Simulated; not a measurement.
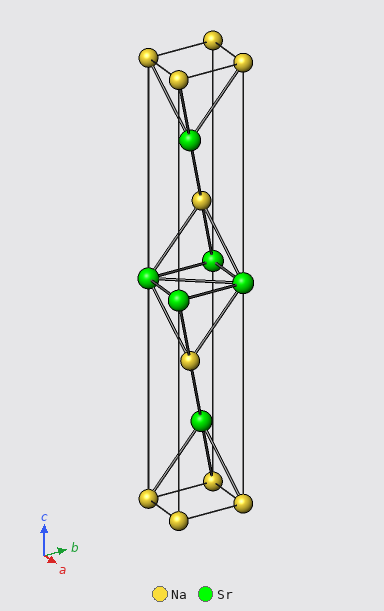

View slightly off an axis, drawn as a ball-and-stick model. Atoms at the boundary of the conventional unit cell (the box) are drawn once for each face, edge or corner they touch.

NaSr, space group R-3m (No. 166), a = 4.154 Å, b = 4.154 Å, c = 19.513 Å, α = 90.00°, β = 90.00°, γ = 120.00°. The cell started as a structure type filled with these elements by a generator (whether the compound takes this form wasn't checked). Earlier steps of the study may have refined or changed the cell and positions. An electronic-structure calculation with the program was run on it.

This one geometry was computed with an electronic-structure code (DFT, plane waves, PAW) at three levels of theory: r2SCAN, LDA and PBE.

How does the band gap change with the level of theory?

All levels give a metal.

Collect the results in a table.

| level | cutoff (eV) | k-mesh of the run's cell | gap (eV) | pressure (GPa) |
| --- | --- | --- | --- | --- |
| r2SCAN | 500 | 18×18×18 | metal | 0.3 |
| LDA | 420 | 18×18×18 | metal | -1.0 |
| PBE | 420 | 18×18×18 | metal | 0.0 |

Gaps are taken on the k-mesh, the band path or extra points of each run.

Wall-clock times with 2 atoms in the input: LDA single point, 89 s; PBE single point, 91 s; r2SCAN single point, 3.7 min. They ran on one thread of Arm Neoverse V2. This isn't a like-for-like benchmark. The hosts were shared, and the program was a development build.
